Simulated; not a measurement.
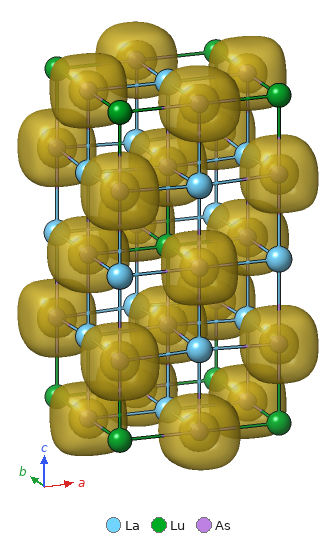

La$_{3}$LuAs$_{4}$. Isosurface of the ELF at 0.6 (yellow), seen slightly off an axis. Core shells and regions of very low density are left out. Sticks mark near contacts.

Space group I4/mmm; a cell that goes back to a database of computed crystals (as listed there, or changed since), not necessarily the ambient phase; started from the Li3TaO4-139 prototype, which need not be the ambient phase.

Theory: DFT, PBEsol, plane waves, PAW.

In a PAW calculation such maps are meaningful between the atoms, not at the nuclei.

**Where are the electrons localised?**

The ELF exceeds this value in eight regions wrapped around As (the valence shell of each), counted in one cell of 16 atoms. Any copies at cell faces, edges or corners count once. Along the contacts the grid gives the following. Lu–As (2.89 Å): the ELF is about 0.35 at the midpoint. La–As (2.99 Å): the ELF is about 0.25 at the midpoint.

Timing: the PBEsol relaxation behind this (8 atoms in its input) took 84 s of wall time on 4 threads of Arm Neoverse V1, with a peak memory of 0.99 GiB. The host was shared with other jobs. The program was a development build.
